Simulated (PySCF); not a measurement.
C4H9ClOSi

```yaml
atoms:
  - { symbol: C, position_ang: [3.0406, 0.3135, 0.5194] }
  - { symbol: O, position_ang: [1.6540, 0.5026, 0.5202] }
  - { symbol: Si, position_ang: [0.5026, -0.4223, -0.1421] }
  - { symbol: Cl, position_ang: [0.7550, -2.3465, 0.4485] }
  - { symbol: C, position_ang: [-1.0749, 0.3256, 0.5345] }
  - { symbol: C, position_ang: [-2.3394, -0.4886, 0.5508] }
  - { symbol: C, position_ang: [-2.2099, 0.6505, -0.3992] }
  - { symbol: H, position_ang: [3.2920, -0.7268, 0.7349] }
  - { symbol: H, position_ang: [3.4673, 0.9572, 1.2881] }
  - { symbol: H, position_ang: [3.4581, 0.5840, -0.4523] }
  - { symbol: H, position_ang: [0.5747, -0.4498, -1.6037] }
  - { symbol: H, position_ang: [-0.9514, 1.0096, 1.3657] }
  - { symbol: H, position_ang: [-2.3024, -1.4923, 0.1548] }
  - { symbol: H, position_ang: [-3.0027, -0.3830, 1.3963] }
  - { symbol: H, position_ang: [-2.0887, 0.4289, -1.4486] }
  - { symbol: H, position_ang: [-2.7826, 1.5463, -0.2113] }
```

Geometry: GFN2-xTB.

Level of theory: PySCF 2.14.0, PBE0/pcSseg-1, SCF density, gas phase, non-relativistic.

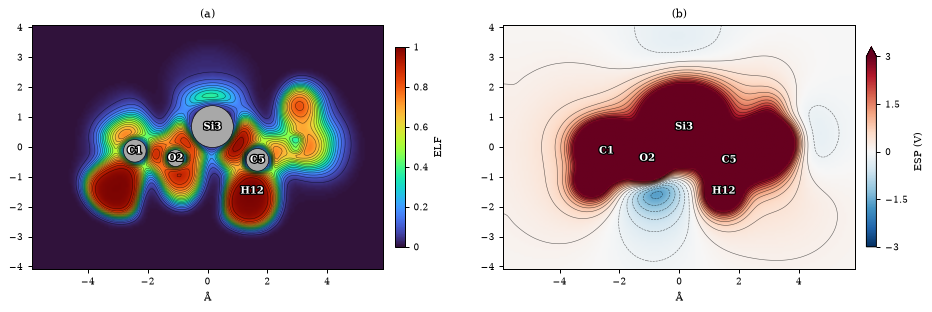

Figure 1. (a) ELF; (b) molecular electrostatic potential on the plane of atoms O2, Si3 and C5. Grey discs cover the atomic cores in the ELF map.

### Interpret the plot.

- The plane passes through C, O, Si and H nuclei.
- C–O (1.40 Å): the ELF peaks at about 0.90 between the atoms (a shared but strongly polarised pair).
- Si–O (1.62 Å): the ELF peaks at about 0.85 between the atoms: a short, strongly polar bond.
- C–Si (1.87 Å): the ELF peaks at about 0.95 between the atoms: a covalent bond.
- C–H (1.08 Å): the ELF climbs to about 1 towards the hydrogen, as it does in any bond to H; an ordinary covalent bond to hydrogen.
- The ELF also peaks beside O2, away from the bonds: lone-pair regions.
- In this plane, outside the dense part of the molecule, the potential is most negative (−1.6 V) near O2.

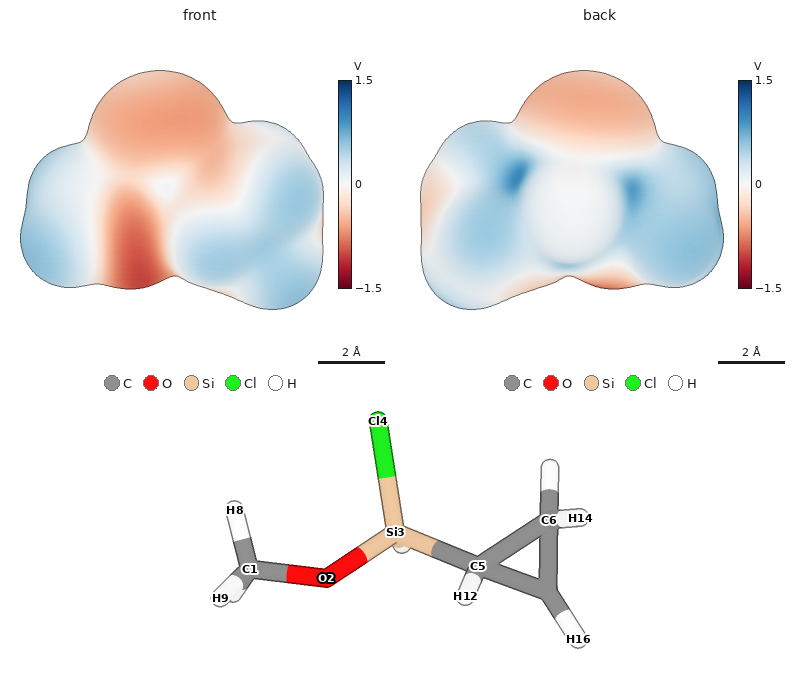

Figure 2. The electrostatic potential painted on the density surface at 0.001 e/bohr³, seen from the front and from behind; the colour scale runs from red (negative) to blue (positive). The bare structure is drawn below in the same view.

### Where is the surface potential most negative and most positive?

The most negative region (about −1.0 V) lies over O2, the most positive (about +0.8 V) over Si3.

Cost: the PBE0/pcSseg-1 NMR shielding run behind this (16 atoms in its input) needed 49 s on one thread of Arm Neoverse N1, with a peak memory of 0.81 GiB. The host was shared, so the time is rough.
